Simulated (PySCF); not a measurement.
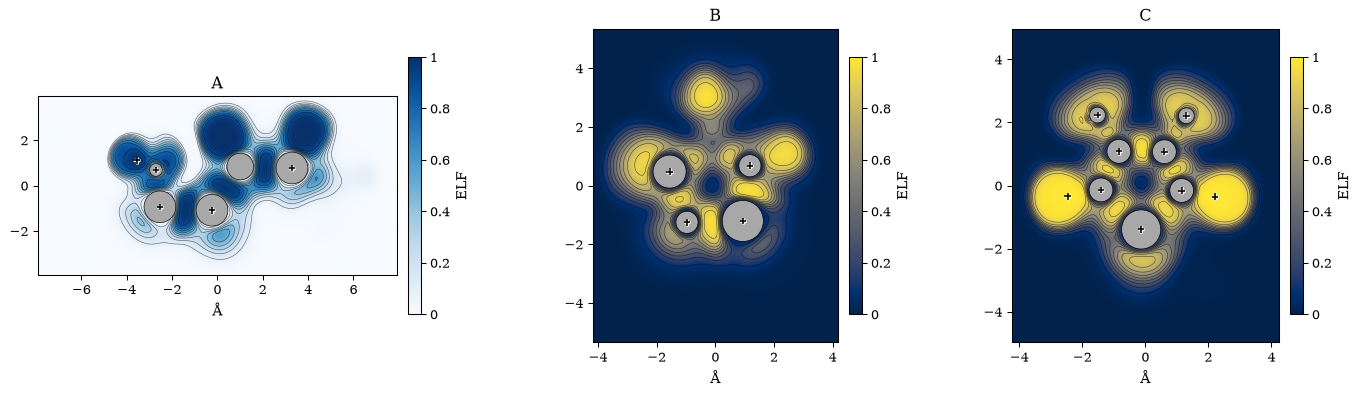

The electron localisation function of 3 systems, each on a plane through atoms (crosses mark nuclei in the plane; grey discs cover the cores).

Method: PBE0/pcSseg-1, SCF density, gas phase, non-relativistic (PySCF).

System 1: C₆H₅F₂OP (SMILES CC(=O)p1cc(F)c(F)c1), the plane of atoms F9, C8 and C10. Geometry: GFN2-xTB.

```xyz
15

C    -2.3560    0.4234   -0.1974
C    -1.4979   -0.7904   -0.0501
O    -1.7008   -1.8621   -0.5344
P    -0.0337   -0.5635    1.1180
C     0.6089    1.0396    0.6251
C     1.7993    0.8763    0.0141
F     2.5880    1.8798   -0.3823
C     2.1603   -0.4984   -0.2356
F     3.2921   -0.8045   -0.8755
C     1.2556   -1.3998    0.1944
H    -2.4848    0.9064    0.7697
H    -1.8543    1.1248   -0.8631
H    -3.3207    0.1539   -0.6223
H     0.1991    1.9895    0.9174
H     1.3405   -2.4671    0.1000
```

System 2: C₄H₈F₂SSi, the plane of atoms C4, Si5 and C7. Geometry: GFN2-xTB.

```xyz
16

C     2.2766   -0.3063   -0.3447
C     0.8573   -0.2154    0.1787
F     0.8958   -0.2635    1.5693
C     0.1104    1.0518   -0.2105
Si   -1.6991    0.7781    0.2947
F    -2.6682    1.4481   -0.8100
C    -1.7621   -1.1165    0.1247
S    -0.1006   -1.6778   -0.3929
H     2.7532   -1.2030    0.0451
H     2.2640   -0.3561   -1.4296
H     2.8468    0.5636   -0.0244
H     0.5859    1.9012    0.2789
H     0.1996    1.1927   -1.2881
H    -2.1065    1.2929    1.5864
H    -2.4540   -1.4547   -0.6435
H    -2.0067   -1.6262    1.0542
```

System 3: CH₁₅NOSi₅, the plane of atoms Si6, Si7 and O8. Geometry: GFN2-xTB.

```xyz
23

C    -2.9156    1.8799    0.7709
N    -1.6783    1.3083    0.3043
Si   -1.6626   -0.0607   -0.7586
Si   -2.9133   -1.8570    0.0426
Si    0.6025   -0.4005   -1.1439
Si    2.0678   -0.1876    0.6490
Si    4.3267   -0.0846    0.2248
O     4.2997    0.0948   -1.3985
H    -2.7563    2.9038    1.1136
H    -3.3666    1.3056    1.5898
H    -3.6217    1.8981   -0.0567
H    -0.9611    1.3672    1.0117
H    -2.3728    0.4875   -1.9405
H    -4.3638   -1.7501   -0.1676
H    -2.7635   -2.0313    1.4951
H    -2.5152   -3.1343   -0.5567
H     1.0778    0.4285   -2.2621
H     0.7114   -1.7698   -1.6867
H     1.8158   -1.2869    1.6043
H     1.6787    0.9941    1.4518
H     5.1232   -1.2779    0.5522
H     5.0860    1.0347    0.8060
H     5.0964    0.1653   -1.9165
```

Q: Match each panel to its system.

A: Panel A is system 3, CH₁₅NOSi₅: the plane holds Si, O and H. Si–O (1.63 Å): the ELF peaks at about 0.90 between the atoms, as expected for a polar covalent bond. Panel B is system 2, C₄H₈F₂SSi: the plane holds C, Si and S. Panel C is system 1, C₆H₅F₂OP: the plane holds P, C, F and H. C–F (1.34 Å): the ELF peaks at about 0.85 between the atoms (a polar covalent bond).

Timing: 3 timed runs behind this (PBE0/pcSseg-1 NMR shielding; inputs of 15 to 23 atoms) took 66 s to 2.3 min of wall time each, on one thread of Arm Neoverse N1. The hosts were shared with other jobs, which can slow a run.
